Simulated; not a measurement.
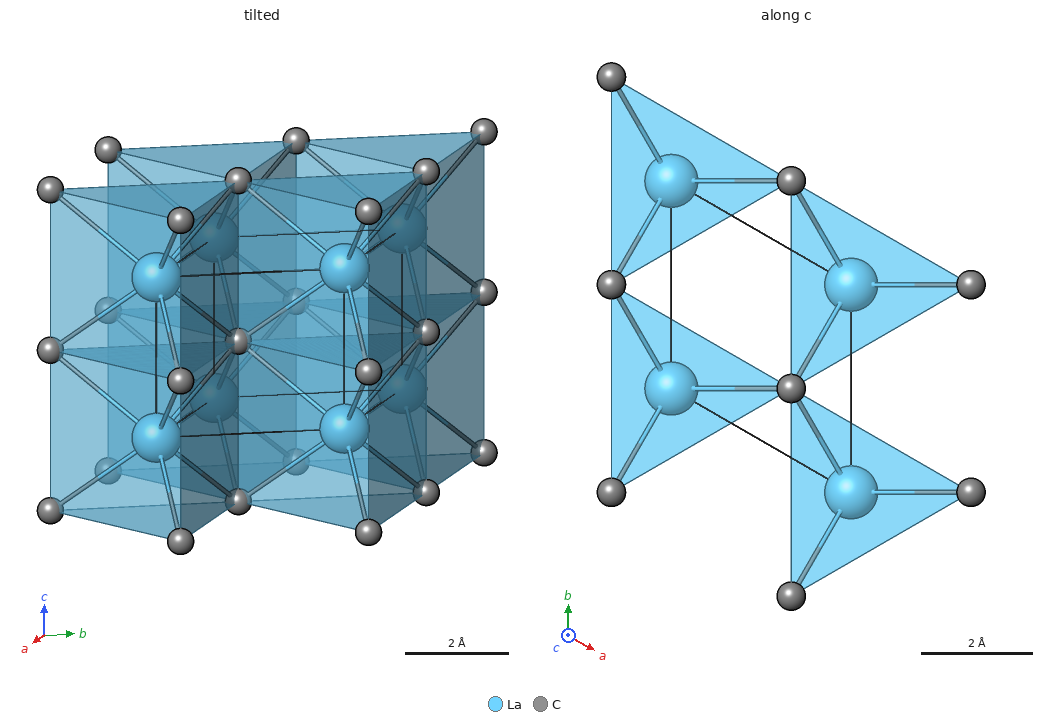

Polyhedral representation of a periodic structure, projected slightly off an axis and along the c axis. Thin lines show the conventional unit cell, with boundary atoms drawn in all their periodic places. A few atoms beyond the faces are included.

LaC, tungsten carbide (WC) type, space group P-6m2 (No. 187), a = 3.762 Å, b = 3.762 Å, c = 3.212 Å, α = 90.00°, β = 90.00°, γ = 120.00°. Source of the structure: a structure type filled with these elements by a generator (whether the compound takes this form wasn't checked). Earlier steps of the study, as a rule a relaxation of our own, may have changed the cell and positions, so they can lie some per cent off the listed ones. It was run through an electronic-structure code as a DFT input.

This one geometry was computed with an electronic-structure code (DFT, plane waves, PAW) at four levels of theory: PBE with spin-orbit coupling, r2SCAN, PBEsol and LDA.

### Which level gives the highest pressure at this volume, and what does that say about its equilibrium volume?

Highest: PBE with spin-orbit coupling (-0.1 GPa) and r2SCAN (0.1 GPa), which points to the largest equilibrium volume. Lowest, with the smallest volume: LDA (-5.9 GPa). Levels within 0.5 GPa of each other can't be told apart.

### How does the band gap change with the level of theory?

All levels give a metal.

### Collect the results in a table.

| level | cutoff (eV) | k-mesh of the run's cell | gap (eV) | pressure (GPa) |
| --- | --- | --- | --- | --- |
| PBE with spin-orbit coupling | 420 | 10×10×10 | metal | -0.1 |
| r2SCAN | 500 | 10×10×10 | metal | 0.1 |
| PBEsol | 420 | 10×10×10 | metal | -3.8 |
| LDA | 420 | 10×10×10 | metal | -5.9 |

Gaps are taken on the k-mesh, the band path or extra points of each run.

Wall-clock times with 2 atoms in the input: LDA single point, 3.2 s; PBEsol single point, 3.2 s; r2SCAN single point, 6.9 s; PBE single point with spin-orbit coupling, 16 s. They ran on 2 threads of Arm Neoverse V1. Launch command: `dft run input.yaml --threads 2 --pin off --max-ram 2662MiB --backend cpu --events-out ev --progress --plain --runs-dir out`. This isn't a like-for-like benchmark. The hosts were shared, so the times are rough. The program was a development build.
